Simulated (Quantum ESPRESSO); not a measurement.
# Band gap under strain: Ga₂S₂ monolayer

Runs of a Ga₂S₂ monolayer, by LDA in Quantum ESPRESSO; each point is a run of its own.

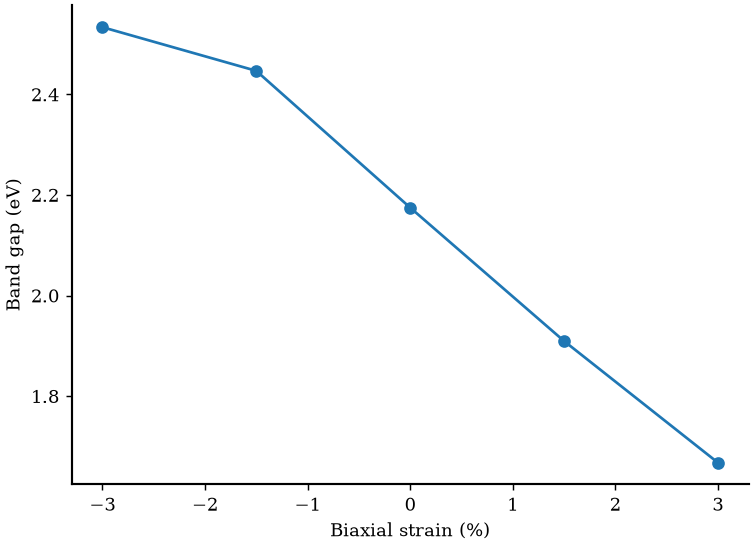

The gap is 2.17 eV in the starting cell, from which the strain counts, 2.53 eV at −3 % and 1.67 eV at +3 %. Among these cells the one at −3 % has the lowest energy, so the starting cell isn't quite the equilibrium of this functional. The gaps are taken between the mesh's k-points, so a finer mesh can make them a little smaller.

```
Biaxial strain (%)  Band gap (eV)
                −3           2.53
              −1.5           2.45
                 0           2.17
               1.5           1.91
                 3           1.67
```

Unless a measurement is named, the values are calculated.

Cost of the run (Quantum ESPRESSO, whole script of 5 runs, LDA, GaS, k-mesh 12×12×1, cutoff 40 Ry): 12 min of wall time on 2 MPI ranks of Arm Neoverse V1, shared host.

[This study's Quantum ESPRESSO runs used version 7.5.]
